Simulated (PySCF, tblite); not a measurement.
# C3H12F2GeO2Si2, a complex of two parts: infrared bands, NMR shifts, interaction energy, core binding energies and electronic excitations, part 3 of 4

tblite 0.8.0 and PySCF 2.14.0. Atoms count from 0, parts from 1.

### Step 6. X-ray photoelectron lines: SCAN, X2C

What the job is given:

```
{"job": {"kind": "xps", "holes": 4}, "charge": 0, "multiplicity": 1, "parts": [{"atoms": "0-17", "charge": 0, "multiplicity": 1}, {"atoms": "18-21", "charge": 0, "multiplicity": 1}]}
C      2.298830     0.055572    -0.458605
O      0.981578    -0.132736     0.018025
Ge     0.136564     1.292214     1.264492
Si    -1.615965    -0.159392     0.579613
C     -2.593595     0.876705    -0.724125
Si    -0.093160    -1.822592    -0.124303
H      3.008630     0.106136     0.377027
H      2.372101     0.987749    -1.033423
H      2.579932    -0.780092    -1.108638
H      0.672894     2.469364     0.496708
H      1.139517     1.182596     2.377416
H     -2.613739    -0.268017     1.665893
H     -1.965497     1.247824    -1.543103
H     -3.081284     1.759016    -0.289476
H     -3.391874     0.301124    -1.204892
H      0.840238    -2.430788     0.815714
H     -0.987186    -3.036667    -0.219711
H      0.350859    -1.876686    -1.509806
O     -1.083703     3.189517     2.734827
C     -1.992069     3.882127     2.505459
F     -3.115521     3.906080     3.159590
F     -2.058681     4.743374     1.531648
```

Method: delta-SCF UKS SCAN, pcX-2 on the ionised atom, pcseg-1 elsewhere, spin-free X2C.

What it wrote:

```text
ground state, core basis on atom 1 (O), 252 functions
  cycle   1  E = -3145.48905231  |g| = 1.20e+00
  cycle   2  E = -3141.92147452  |g| = 3.40e+00
  cycle   3  E = -3145.48914140  |g| = 1.12e+00
  cycle   4  E = -3145.75809990  |g| = 2.54e-01
  cycle   5  E = -3145.76203404  |g| = 2.55e-01
  cycle   6  E = -3145.77322302  |g| = 6.73e-02
  cycle   7  E = -3145.77410699  |g| = 1.57e-02
  cycle   8  E = -3145.77415421  |g| = 4.46e-03
  cycle   9  E = -3145.77415518  |g| = 1.66e-03
  cycle  10  E = -3145.77415444  |g| = 4.65e-04
  E(ground) = -3145.97561116 Eh
hole in O 1s of atom 1
  cycle   1  E = -3125.17480019  |g| = 2.24e+00
  cycle   2  E = -3124.31257133  |g| = 2.42e+00
  cycle   3  E = -3125.93328425  |g| = 5.16e-01
  cycle   4  E = -3126.01315388  |g| = 2.04e-01
  cycle   5  E = -3126.03493945  |g| = 8.45e-02
  cycle   6  E = -3126.03789747  |g| = 3.55e-02
  cycle   7  E = -3126.03838022  |g| = 9.99e-03
  cycle   8  E = -3126.03842023  |g| = 3.59e-03
  cycle   9  E = -3126.03843135  |g| = 1.02e-03
  cycle  10  E = -3126.03843088  |g| = 6.53e-04
  cycle  11  E = -3126.03843193  |g| = 2.14e-04
  E(ion) = -3126.24111810 Eh   <S^2> = 0.7644   hole on atom = 1.000   binding energy = 537.003 eV
ground state, core basis on atom 3 (Si), 263 functions
  cycle   1  E = -3145.83903487  |g| = 2.93e-01
  cycle   2  E = -3145.83568274  |g| = 1.49e-01
  cycle   3  E = -3145.82879759  |g| = 2.34e-01
  cycle   4  E = -3145.83986091  |g| = 1.54e-02
  cycle   5  E = -3145.83990103  |g| = 7.51e-03
  cycle   6  E = -3145.83991079  |g| = 1.86e-03
  cycle   7  E = -3145.83991158  |g| = 4.46e-04
  E(ground) = -3146.00237366 Eh
hole in Si 2p of atom 3
  cycle   1  E = -3141.57092074  |g| = 1.24e+00
  cycle   2  E = -3141.07609224  |g| = 1.36e+00
  cycle   3  E = -3141.82491366  |g| = 3.68e-01
  cycle   4  E = -3141.90522729  |g| = 1.98e-01
  cycle   5  E = -3141.91486236  |g| = 1.34e-01
  cycle   6  E = -3141.92312632  |g| = 1.60e-02
  cycle   7  E = -3141.92324174  |g| = 8.63e-03
  cycle   8  E = -3141.92327307  |g| = 4.90e-03
  cycle   9  E = -3141.92328287  |g| = 9.31e-04
  cycle  10  E = -3141.92328504  |g| = 4.67e-04
  E(ion) = -3142.09647336 Eh   <S^2> = 0.7541   hole on atom = 1.002   binding energy = 106.285 eV
  2p3/2 = 106.021 eV   2p1/2 = 106.648 eV
ground state, core basis on atom 18 (O), 252 functions
  cycle   1  E = -3145.77491059  |g| = 1.02e-01
  cycle   2  E = -3145.77336129  |g| = 1.04e-01
  cycle   3  E = -3145.77438821  |g| = 7.33e-02
  cycle   4  E = -3145.77531146  |g| = 9.97e-03
  cycle   5  E = -3145.77533824  |g| = 2.98e-03
  cycle   6  E = -3145.77533892  |g| = 8.26e-04
  cycle   7  E = -3145.77533967  |g| = 1.59e-04
  E(ground) = -3145.97687662 Eh
hole in O 1s of atom 18
  cycle   1  E = -3125.09215397  |g| = 2.22e+00
  cycle   2  E = -3119.41064495  |g| = 3.18e+00
  cycle   3  E = -3121.47507233  |g| = 2.03e+00
  cycle   4  E = -3125.63519987  |g| = 8.60e-01
  cycle   5  E = -3124.96653812  |g| = 8.60e-01
  cycle   6  E = -3125.81671814  |g| = 3.53e-01
  cycle   7  E = -3125.85973705  |g| = 2.56e-01
  cycle   8  E = -3125.88304984  |g| = 1.62e-01
  cycle   9  E = -3125.08255141  |g| = 7.32e-01
  cycle  10  E = -3125.10649941  |g| = 7.23e-01
  cycle  11  E = -3125.10072434  |g| = 7.22e-01
  cycle  12  E = -3125.11019627  |g| = 7.18e-01
  cycle  13  E = -3125.10792511  |g| = 7.21e-01
  cycle  14  E = -3125.10786606  |g| = 7.20e-01
  cycle  15  E = -3125.29767889  |g| = 7.03e-01
  cycle  16  E = -3125.13654092  |g| = 7.20e-01
  cycle  17  E = -3125.38085320  |g| = 6.82e-01
  cycle  18  E = -3125.35390321  |g| = 6.91e-01
  cycle  19  E = -3125.51414631  |g| = 7.71e-01
  cycle  20  E = -3125.84378884  |g| = 3.08e-01
  cycle  21  E = -3125.86227973  |g| = 2.41e-01
  cycle  22  E = -3125.92036108  |g| = 9.84e-02
  cycle  23  E = -3125.84060037  |g| = 2.78e-01
  cycle  24  E = -3125.85164725  |g| = 2.49e-01
  cycle  25  E = -3125.84850577  |g| = 2.52e-01
  cycle  26  E = -3125.84512397  |g| = 2.59e-01
  cycle  27  E = -3125.84233524  |g| = 2.61e-01
  cycle  28  E = -3125.85121574  |g| = 2.46e-01
  cycle  29  E = -3125.86253067  |g| = 2.26e-01
  cycle  30  E = -3125.90041914  |g| = 1.46e-01
  cycle  31  E = -3125.90607050  |g| = 1.42e-01
  cycle  32  E = -3125.88925363  |g| = 1.82e-01
  cycle  33  E = -3125.87905499  |g| = 2.00e-01
  cycle  34  E = -3125.87947074  |g| = 2.00e-01
  cycle  35  E = -3125.88065128  |g| = 1.97e-01
  cycle  36  E = -3125.87357754  |g| = 2.09e-01
  cycle  37  E = -3125.87144995  |g| = 2.13e-01
  cycle  38  E = -3125.90635208  |g| = 1.41e-01
  cycle  39  E = -3125.91516221  |g| = 1.13e-01
  cycle  40  E = -3125.89065955  |g| = 1.78e-01
  cycle  41  E = -3125.87421910  |g| = 2.07e-01
  cycle  42  E = -3125.88365858  |g| = 1.90e-01
  cycle  43  E = -3125.89672518  |g| = 1.64e-01
  cycle  44  E = -3125.90918558  |g| = 1.31e-01
  cycle  45  E = -3125.89574504  |g| = 1.65e-01
  cycle  46  E = -3125.90989112  |g| = 1.31e-01
  cycle  47  E = -3125.90476928  |g| = 1.43e-01
  cycle  48  E = -3125.88063984  |g| = 1.92e-01
  cycle  49  E = -3125.91353767  |g| = 1.16e-01
  cycle  50  E = -3125.91194348  |g| = 1.19e-01
hole again with damping 0.5
  cycle   1  E = -3125.09215397  |g| = 2.22e+00
  cycle   2  E = -3119.41064495  |g| = 3.18e+00
  cycle   3  E = -3084.46489248  |g| = 5.54e+00
  cycle   4  E = -2943.36697730  |g| = 1.25e+01
  cycle   5  E = -2886.51548702  |g| = 1.15e+01
  cycle   6  E = -3092.61127006  |g| = 6.34e+00
  cycle   7  E = -3124.92646069  |g| = 1.68e+00
  cycle   8  E = -3123.96628510  |g| = 1.62e+00
  cycle   9  E = -3125.70943518  |g| = 6.57e-01
  cycle  10  E = -3125.85714113  |g| = 2.58e-01
  cycle  11  E = -3124.97195922  |g| = 7.84e-01
  cycle  12  E = -3125.88486853  |g| = 1.58e-01
  cycle  13  E = -3125.32088678  |g| = 6.96e-01
  cycle  14  E = -3125.39992520  |g| = 6.72e-01
  cycle  15  E = -3125.50545586  |g| = 6.22e-01
  cycle  16  E = -3125.81301279  |g| = 3.17e-01
  cycle  17  E = -3125.83692019  |g| = 2.70e-01
  cycle  18  E = -3125.85232051  |g| = 2.44e-01
  cycle  19  E = -3125.87469655  |g| = 2.09e-01
  cycle  20  E = -3125.89361113  |g| = 1.71e-01
  cycle  21  E = -3125.89526150  |g| = 1.57e-01
  cycle  22  E = -3125.89993481  |g| = 1.48e-01
  cycle  23  E = -3125.86625702  |g| = 2.31e-01
  cycle  24  E = -3125.92107397  |g| = 8.52e-02
  cycle  25  E = -3125.91868898  |g| = 9.06e-02
  cycle  26  E = -3125.92118362  |g| = 7.72e-02
  cycle  27  E = -3125.92789493  |g| = 1.79e-02
  cycle  28  E = -3125.92744251  |g| = 2.74e-02
  cycle  29  E = -3125.92759245  |g| = 2.49e-02
  cycle  30  E = -3125.92694861  |g| = 3.49e-02
  cycle  31  E = -3125.92668604  |g| = 3.82e-02
  cycle  32  E = -3125.92656807  |g| = 3.96e-02
  cycle  33  E = -3125.92722973  |g| = 3.10e-02
  cycle  34  E = -3125.92681433  |g| = 3.66e-02
  cycle  35  E = -3125.92626832  |g| = 4.28e-02
  cycle  36  E = -3125.92780198  |g| = 2.08e-02
  cycle  37  E = -3125.92810635  |g| = 1.18e-02
  cycle  38  E = -3125.92805182  |g| = 1.37e-02
  cycle  39  E = -3125.92815147  |g| = 9.86e-03
  cycle  40  E = -3125.92825303  |g| = 5.74e-04
  cycle  41  E = -3125.92824995  |g| = 2.73e-04
  E(ion) = -3126.13129863 Eh   <S^2> = 1.2291   hole on atom = 1.000   binding energy = 540.026 eV
ground state, core basis on atom 19 (C), 252 functions
  cycle   1  E = -3145.75823616  |g| = 9.20e-02
  cycle   2  E = -3145.75413373  |g| = 1.65e-01
  cycle   3  E = -3145.75905099  |g| = 2.79e-02
  cycle   4  E = -3145.75914483  |g| = 1.67e-02
  cycle   5  E = -3145.75919568  |g| = 2.15e-03
  cycle   6  E = -3145.75919574  |g| = 8.18e-04
  cycle   7  E = -3145.75919922  |g| = 1.47e-04
  E(ground) = -3145.96341538 Eh
hole in C 1s of atom 19
  cycle   1  E = -3134.22707297  |g| = 1.50e+00
  cycle   2  E = -3122.29422942  |g| = 3.92e+00
  cycle   3  E = -3134.11423017  |g| = 1.11e+00
  cycle   4  E = -3133.29572891  |g| = 1.45e+00
  cycle   5  E = -3134.53113303  |g| = 7.41e-01
  cycle   6  E = -3134.73196070  |g| = 3.65e-01
  cycle   7  E = -3134.62743524  |g| = 4.48e-01
  cycle   8  E = -3134.81001622  |g| = 1.62e-01
  cycle   9  E = -3134.81214315  |g| = 1.24e-01
  cycle  10  E = -3134.82756220  |g| = 3.72e-02
  cycle  11  E = -3134.82771511  |g| = 3.18e-02
  cycle  12  E = -3134.82861470  |g| = 6.41e-03
  cycle  13  E = -3134.82865534  |g| = 2.71e-03
  cycle  14  E = -3134.82865867  |g| = 2.26e-03
  cycle  15  E = -3134.82866080  |g| = 7.19e-04
  cycle  16  E = -3134.82866198  |g| = 2.78e-04
  E(ion) = -3135.03368674 Eh   <S^2> = 1.5222   hole on atom = 1.000   binding energy = 297.413 eV

== part 1 alone, relaxed ==
ground state, core basis on atom 1 (O), 196 functions
  cycle   1  E = -2832.51705364  |g| = 8.37e-01
  cycle   2  E = -2831.43415961  |g| = 2.30e+00
  cycle   3  E = -2832.64069812  |g| = 3.09e-01
  cycle   4  E = -2832.66031289  |g| = 1.52e-01
  cycle   5  E = -2832.66633032  |g| = 3.08e-02
  cycle   6  E = -2832.66665161  |g| = 6.82e-03
  cycle   7  E = -2832.66666552  |g| = 2.19e-03
  cycle   8  E = -2832.66666648  |g| = 6.47e-04
  cycle   9  E = -2832.66666456  |g| = 1.70e-04
  E(ground) = -2832.86735593 Eh
hole in O 1s of atom 1
  cycle   1  E = -2812.05522376  |g| = 2.24e+00
  cycle   2  E = -2811.18652650  |g| = 2.42e+00
  cycle   3  E = -2812.81272531  |g| = 5.17e-01
  cycle   4  E = -2812.89375589  |g| = 1.98e-01
  cycle   5  E = -2812.91575610  |g| = 5.71e-02
  cycle   6  E = -2812.91781137  |g| = 1.50e-02
  cycle   7  E = -2812.91793662  |g| = 5.55e-03
  cycle   8  E = -2812.91795870  |g| = 1.30e-03
  cycle   9  E = -2812.91795690  |g| = 6.47e-04
  cycle  10  E = -2812.91795831  |g| = 2.17e-04
  E(ion) = -2813.11943569 Eh   <S^2> = 0.7646   hole on atom = 1.000   binding energy = 537.368 eV
ground state, core basis on atom 3 (Si), 207 functions
  cycle   1  E = -2832.73175612  |g| = 2.94e-01
  cycle   2  E = -2832.72805563  |g| = 1.55e-01
  cycle   3  E = -2832.72091955  |g| = 2.40e-01
  cycle   4  E = -2832.73264171  |g| = 1.48e-02
  cycle   5  E = -2832.73269152  |g| = 3.92e-03
  cycle   6  E = -2832.73269899  |g| = 6.32e-04
  cycle   7  E = -2832.73269919  |g| = 3.69e-04
  E(ground) = -2832.89424631 Eh
hole in Si 2p of atom 3
  cycle   1  E = -2828.45751900  |g| = 1.24e+00
  cycle   2  E = -2827.97328371  |g| = 1.35e+00
  cycle   3  E = -2828.71171952  |g| = 3.59e-01
  cycle   4  E = -2828.79265929  |g| = 1.80e-01
  cycle   5  E = -2828.80009602  |g| = 1.33e-01
  cycle   6  E = -2828.80813590  |g| = 1.56e-02
  cycle   7  E = -2828.80826249  |g| = 6.77e-03
  cycle   8  E = -2828.80829383  |g| = 1.61e-03
  cycle   9  E = -2828.80829369  |g| = 7.05e-04
  cycle  10  E = -2828.80829387  |g| = 2.72e-04
  E(ion) = -2828.98047909 Eh   <S^2> = 0.7543   hole on atom = 1.002   binding energy = 106.499 eV
  2p3/2 = 106.231 eV   2p1/2 = 106.858 eV

== part 2 alone, relaxed ==
ground state, core basis on atom 0 (O), 87 functions
  cycle   1  E = -312.98757601  |g| = 9.97e-01
  cycle   2  E = -312.22142513  |g| = 2.25e+00
  cycle   3  E = -313.13346005  |g| = 3.73e-01
  cycle   4  E = -313.15547820  |g| = 1.14e-01
  cycle   5  E = -313.15747332  |g| = 1.63e-02
  cycle   6  E = -313.15750696  |g| = 6.71e-03
  cycle   7  E = -313.15751502  |g| = 1.45e-03
  cycle   8  E = -313.15751439  |g| = 8.76e-04
  cycle   9  E = -313.15751653  |g| = 5.44e-05
  E(ground) = -313.15184043 Eh
hole in O 1s of atom 0
  cycle   1  E = -292.50211628  |g| = 2.21e+00
  cycle   2  E = -291.99440086  |g| = 2.24e+00
  cycle   3  E = -293.13478498  |g| = 6.98e-01
  cycle   4  E = -293.23056276  |g| = 4.32e-01
  cycle   5  E = -293.28815986  |g| = 8.20e-02
  cycle   6  E = -293.29041732  |g| = 1.84e-02
  cycle   7  E = -293.29054174  |g| = 3.38e-03
  cycle   8  E = -293.29053892  |g| = 4.57e-03
  cycle   9  E = -293.29054560  |g| = 4.30e-04
  E(ion) = -293.28885667 Eh   <S^2> = 0.7634   hole on atom = 1.000   binding energy = 540.499 eV
ground state, core basis on atom 1 (C), 87 functions
  cycle   1  E = -313.14020427  |g| = 9.33e-02
  cycle   2  E = -313.13582498  |g| = 1.71e-01
  cycle   3  E = -313.14106893  |g| = 2.70e-02
  cycle   4  E = -313.14117150  |g| = 1.47e-02
  cycle   5  E = -313.14120460  |g| = 6.87e-04
  cycle   6  E = -313.14120645  |g| = 1.84e-04
  E(ground) = -313.13827824 Eh
hole in C 1s of atom 1
  cycle   1  E = -301.63753076  |g| = 1.49e+00
  cycle   2  E = -300.45867185  |g| = 2.30e+00
  cycle   3  E = -301.88807048  |g| = 8.06e-01
  cycle   4  E = -301.98561233  |g| = 6.18e-01
  cycle   5  E = -302.12704032  |g| = 1.56e-01
  cycle   6  E = -302.13480992  |g| = 2.26e-02
  cycle   7  E = -302.13501978  |g| = 5.80e-03
  cycle   8  E = -302.13506038  |g| = 2.93e-03
  cycle   9  E = -302.13507620  |g| = 3.63e-03
  cycle  10  E = -302.13508665  |g| = 1.39e-03
  cycle  11  E = -302.13509025  |g| = 2.70e-04
  E(ion) = -302.13321514 Eh   <S^2> = 0.7905   hole on atom = 1.000   binding energy = 299.463 eV
```

Run time: 5 min. Hardware: 1 thread of Intel Xeon at 2.70GHz, shared host; peak memory 1.1 GiB.

Binding energies by hole, beside the orbital energy of the ground state; the difference holds orbital relaxation and, for a density functional, its self-interaction error:

```csv
hole,stands for,environment,ΔSCF (eV; 2p as the shell's mean),−ε (eV),⟨S²⟩
O1s on O1,O1,,537.00,516.5,0.764
Si2p on Si3,Si3,"silicon bonded to C, Ge, Si, H",106.23,96.2,0.754
O1s on O18,O18,oxygen bonded to C,540.03 (doubtful),518.8,1.229
C1s on C19,C19,"carbon bonded to 2 F, O",297.41 (doubtful),281.4,1.522
```

Doubtful: the ion did not converge, its hole moved, or its ⟨S²⟩ is well above 0.75.

With the spin-orbit splitting: Si3 2p3/2 106.02, 2p1/2 106.65 eV. The table gives each 2p level as the mean over the whole 2p shell (two parts 2p3/2, one part 2p1/2), which differs a little from the single hole in the log.

Against the parts alone, each relaxed by itself:

```
       hole  alone (eV)  in the cluster  change (eV)
  O1s on O1      537.37          537.00        -0.37
Si2p on Si3      106.44          106.23        -0.21
```

### Step 7. Ultraviolet spectrum: CAM-B3LYP/def2-SVP

The job, as its differences from that of step 6:

```diff
@@ -1,2 +1,2 @@
-{"job": {"kind": "xps", "holes": 4}, "charge": 0, "multiplicity": 1, "parts": [{"atoms": "0-17", "charge": 0, "multiplicity": 1}, {"atoms": "18-21", "charge": 0, "multiplicity": 1}]}
+{"job": {"kind": "uv", "xc": "CAM-B3LYP", "basis": "def2-SVP", "nstates": 6, "ntriplets": 2, "ip": false}, "charge": 0, "multiplicity": 1, "parts": [{"atoms": "0-17", "charge": 0, "multiplicity": 1}, {"atoms": "18-21", "charge": 0, "multiplicity": 1}]}
 C      2.298830     0.055572    -0.458605
```

Method: TDDFT CAM-B3LYP/def2-SVP, vertical, gas phase, core orbitals frozen in the response.

What it wrote:

```text
coarse grid: 86408 points
cycle   1  E = -3126.4796629300  dE =  5.648e-01  |g| = 1.276e+00  |ddm| = 4.503e+00
cycle   2  E = -3126.1968621780  dE =  2.828e-01  |g| = 1.840e+00  |ddm| = 2.229e+00
cycle   3  E = -3126.7817093168  dE = -5.848e-01  |g| = 1.896e-01  |ddm| = 1.405e+00
cycle   4  E = -3126.7874733425  dE = -5.764e-03  |g| = 7.499e-02  |ddm| = 1.871e-01
cycle   5  E = -3126.7884377618  dE = -9.644e-04  |g| = 1.137e-02  |ddm| = 5.411e-02
cycle   6  E = -3126.7884640907  dE = -2.633e-05  |g| = 5.194e-03  |ddm| = 1.469e-02
cycle   7  E = -3126.7884690574  dE = -4.967e-06  |g| = 1.507e-03  |ddm| = 5.317e-03
final grid: 180608 points
cycle   8  E = -3126.7884699479  dE =  2.385e-07  |g| = 2.279e-03  |ddm| = 3.429e-03
cycle   9  E = -3126.7884686377  dE =  1.310e-06  |g| = 3.513e-03  |ddm| = 4.181e-03
cycle  10  E = -3126.7884708993  dE = -2.262e-06  |g| = 1.233e-04  |ddm| = 2.550e-03
cycle  11  E = -3126.7884709026  dE = -3.271e-09  |g| = 3.651e-05  |ddm| = 1.346e-04
cycle  12  E = -3126.7884709032  dE = -5.830e-10  |g| = 2.056e-05  |ddm| = 9.090e-05
converged SCF energy = -3126.7884709032

Static polarisability (au): isotropic 123.656, principal 101.144 127.883 141.942

Singlet excitations
state   eV       nm        f      main configurations
  1   5.2026    238.3   0.21781   H->L 0.78, H->L+1 0.16
  2   5.6998    217.5   0.02083   H->L+2 0.59, H->L+1 0.26
  3   5.7638    215.1   0.00049   H-1->L 0.72, H-1->L+1 0.16
  4   6.3475    195.3   0.03937   H-2->L 0.55, H-3->L 0.12, H->L+2 0.09
  5   6.4816    191.3   0.05506   H->L+1 0.40, H->L+2 0.23, H-2->L+1 0.11
  6   6.6005    187.8   0.06132   H->L+3 0.71, H->L+4 0.10

Triplet excitations (Tamm-Dancoff, eV): 4.3915 5.1994

== part 1 alone, relaxed ==
coarse grid: 65448 points
cycle   1  E = -2813.9791100870  dE = -3.543e-01  |g| = 7.560e-01  |ddm| = 3.899e+00
cycle   2  E = -2813.8524270043  dE =  1.267e-01  |g| = 1.132e+00  |ddm| = 1.564e+00
cycle   3  E = -2814.0877705030  dE = -2.353e-01  |g| = 1.201e-01  |ddm| = 1.026e+00
cycle   4  E = -2814.0903680818  dE = -2.598e-03  |g| = 4.791e-02  |ddm| = 1.447e-01
cycle   5  E = -2814.0907672637  dE = -3.992e-04  |g| = 5.316e-03  |ddm| = 4.143e-02
cycle   6  E = -2814.0907763400  dE = -9.076e-06  |g| = 1.692e-03  |ddm| = 9.928e-03
final grid: 134984 points
cycle   7  E = -2814.0908057539  dE = -7.318e-07  |g| = 1.371e-03  |ddm| = 4.236e-03
cycle   8  E = -2814.0908058740  dE = -1.201e-07  |g| = 1.317e-03  |ddm| = 2.903e-03
cycle   9  E = -2814.0908062721  dE = -3.981e-07  |g| = 2.718e-04  |ddm| = 1.421e-03
cycle  10  E = -2814.0908062872  dE = -1.504e-08  |g| = 5.221e-05  |ddm| = 2.543e-04
cycle  11  E = -2814.0908062887  dE = -1.535e-09  |g| = 2.383e-05  |ddm| = 1.468e-04
cycle  12  E = -2814.0908062889  dE = -1.810e-10  |g| = 2.525e-06  |ddm| = 4.400e-05
converged SCF energy = -2814.0908062889

Static polarisability (au): isotropic 109.457, principal 92.035 113.509 122.826

Singlet excitations
state   eV       nm        f      main configurations
  1   4.9790    249.0   0.19758   H->L 0.93
  2   5.3843    230.3   0.00094   H-1->L 0.92
  3   5.8419    212.2   0.01675   H->L+1 0.83, H-2->L 0.09
  4   5.9914    206.9   0.03692   H-2->L 0.68, H-3->L 0.12, H->L+1 0.10
  5   6.4506    192.2   0.01917   H-3->L 0.77, H-2->L 0.12
  6   6.7008    185.0   0.04198   H->L+2 0.86

Triplet excitations (Tamm-Dancoff, eV): 4.0462 5.0158

== part 2 alone, relaxed ==
coarse grid: 4344 points
cycle   1  E = -312.4347290922  dE =  8.722e-01  |g| = 1.057e+00  |ddm| = 2.241e+00
cycle   2  E = -312.2152023517  dE =  2.195e-01  |g| = 1.579e+00  |ddm| = 1.609e+00
cycle   3  E = -312.6400899369  dE = -4.249e-01  |g| = 1.729e-01  |ddm| = 1.008e+00
cycle   4  E = -312.6447217247  dE = -4.632e-03  |g| = 5.446e-02  |ddm| = 1.297e-01
cycle   5  E = -312.6452080288  dE = -4.863e-04  |g| = 6.434e-03  |ddm| = 3.078e-02
cycle   6  E = -312.6452178683  dE = -9.840e-06  |g| = 1.631e-03  |ddm| = 6.162e-03
final grid: 45624 points
cycle   7  E = -312.6934878405  dE = -1.262e-05  |g| = 3.515e-03  |ddm| = 9.189e-03
cycle   8  E = -312.6934863267  dE =  1.514e-06  |g| = 4.735e-03  |ddm| = 4.709e-03
cycle   9  E = -312.6934900208  dE = -3.694e-06  |g| = 4.066e-04  |ddm| = 2.777e-03
cycle  10  E = -312.6934900447  dE = -2.391e-08  |g| = 2.156e-04  |ddm| = 3.524e-04
cycle  11  E = -312.6934900531  dE = -8.331e-09  |g| = 2.626e-05  |ddm| = 1.524e-04
cycle  12  E = -312.6934900533  dE = -2.125e-10  |g| = 7.816e-06  |ddm| = 3.405e-05
converged SCF energy = -312.6934900533

Static polarisability (au): isotropic 12.181, principal 7.953 12.161 16.430

Singlet excitations
state   eV       nm        f      main configurations
  1   7.3126    169.5   0.00000   H->L 1.00
  2  10.5876    117.1   0.15781   H-1->L 0.89, H->L+2 0.09
  3  10.7193    115.7   0.00000   H-2->L 1.00
  4  10.8395    114.4   0.02029   H->L+1 0.95
  5  11.0020    112.7   0.00724   H-3->L 0.99
  6  11.9118    104.1   0.01721   H-1->L+1 0.98

Triplet excitations (Tamm-Dancoff, eV): 6.7570 7.3117
```

It took 3 min on 1 thread of Intel Xeon at 2.70GHz, shared host; peak memory 1.4 GiB.

The orbitals next to the gap, with their largest atomic shares:

```csv
orbital,eV,atoms
HOMO−3,-9.64,"Si3 25 %, O1 16 %, Si5 16 %"
HOMO−2,-9.37,"Ge2 25 %, Si3 23 %, Si5 20 %"
HOMO−1,-8.87,"O1 55 %, H15 10 %, Si5 9 %"
HOMO,-7.71,"H16 29 %, Si5 25 %, Si3 15 %"
LUMO,-0.24,"C19 32 %, Ge2 28 %, O18 12 %"
LUMO+1,0.69,"C19 23 %, Ge2 20 %, O18 15 %"
LUMO+2,1.27,"Si3 26 %, Ge2 25 %, Si5 9 %"
```

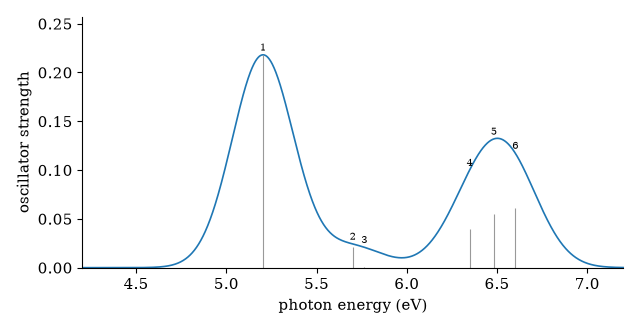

Absorption spectrum from the 6 singlet states computed; above the last one it falls off for lack of states. Lines are broadened to a width of 0.40 eV (Gaussian).

Ground-state properties from the same run:

```
           property  computed
  dipole moment (D)      5.67
polarisability (Å³)     18.32
 HOMO–LUMO gap (eV)      7.47
      −ε(HOMO) (eV)      7.71
```

What binding changes (parts relaxed alone, same level, their own basis):

| part | S1 alone (eV) | f | α alone (Å³) |
| --- | --- | --- | --- |
| 1 | 4.98 | 0.198 | 16.22 |
| 2 | 7.31 | 0.000 | 1.81 |

(Continued in part 4 of 4.)
